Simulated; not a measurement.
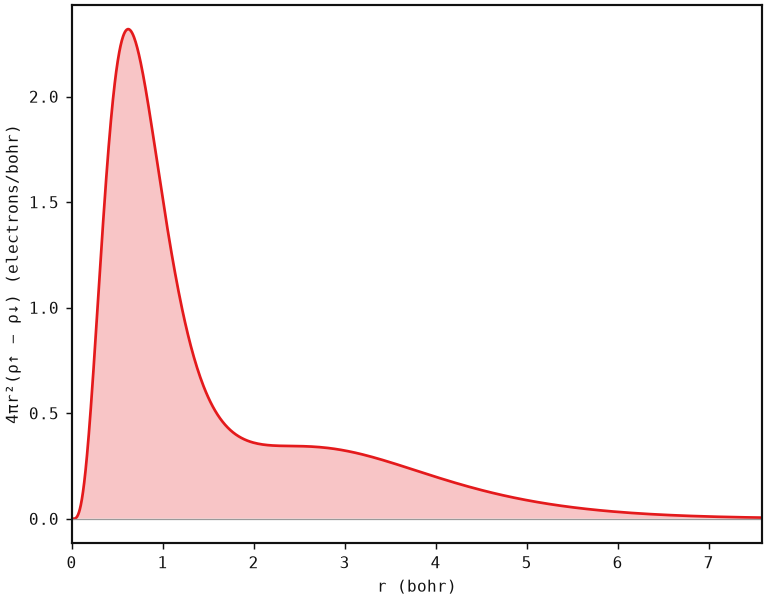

System: the fluorine ion F²⁺, configuration [He] 2s2 2p2 3d1 (high spin). All numbers are computed, not measured: scalar-relativistic Kohn-Sham, PBE, spin-polarised, spherical densities, point nucleus (the in-house radial solver).

The plot shows the radial spin density.

Question: Read the plot.

Answer: The curve integrates to 3 unpaired electrons, held by 2p (+2) and 3d (+1). Its largest value, 2.32 electrons/bohr, lies near r = 0.62 bohr. Regions of the opposite sign are negligible.

Run time: the run behind this took 0.14 s of wall time on one thread (processor not recorded).
